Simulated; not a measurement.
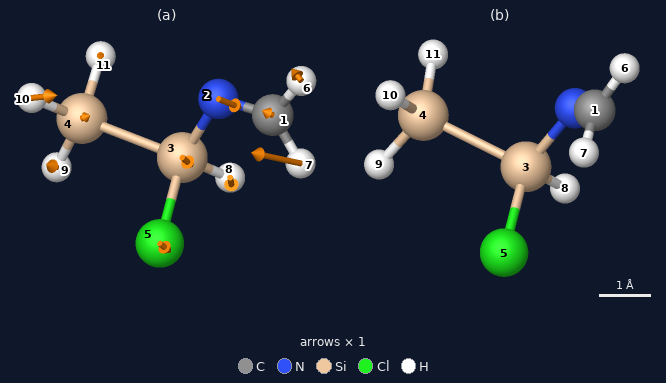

The structure of CH6ClNSi2 (coarse preliminary run) before (left) and after (right) a relaxation, at one scale. The orange arrows give the displacements, at their true length.

The picture is a ball-and-stick view, seen at a tilt.

The start comes from a force field.

Level of theory: RKS PBE-D4/def2-SVP. Set-up: force threshold 0.03 eV/Å; at most 200 steps.

**What changed between the two?**

The atom that moves furthest after the best rigid fit is H7 (1.43 Å). By element the largest moves are H 1.43 Å, N 0.79 Å, Si 0.49 Å, Cl 0.42 Å, C 0.28 Å. Among the contacts that change: Si4–H9 1.420 → 1.504 Å, Si3–H8 1.429 → 1.501 Å, C1–N2 1.221 → 1.274 Å, Si4–H10 1.454 → 1.505 Å. Among the angles between lasting bonds that change: C1–N2–Si3 114.9° → 128.1°, N2–Si3–Si4 113.2° → 107.6°, H6–C1–H7 110.6° → 115.8°. Among other motions, groups turn about N2–Si3 by about 70°. The energy falls by 0.644 eV in 15 accepted moves (16 points after the start). The largest force component goes from 4.3 to 0.025 eV/Å. The line search rejected the trial step at point 3 of the run, counted from 0. Cost: 23 s on 4 threads of Arm Neoverse V1, on a shared host.
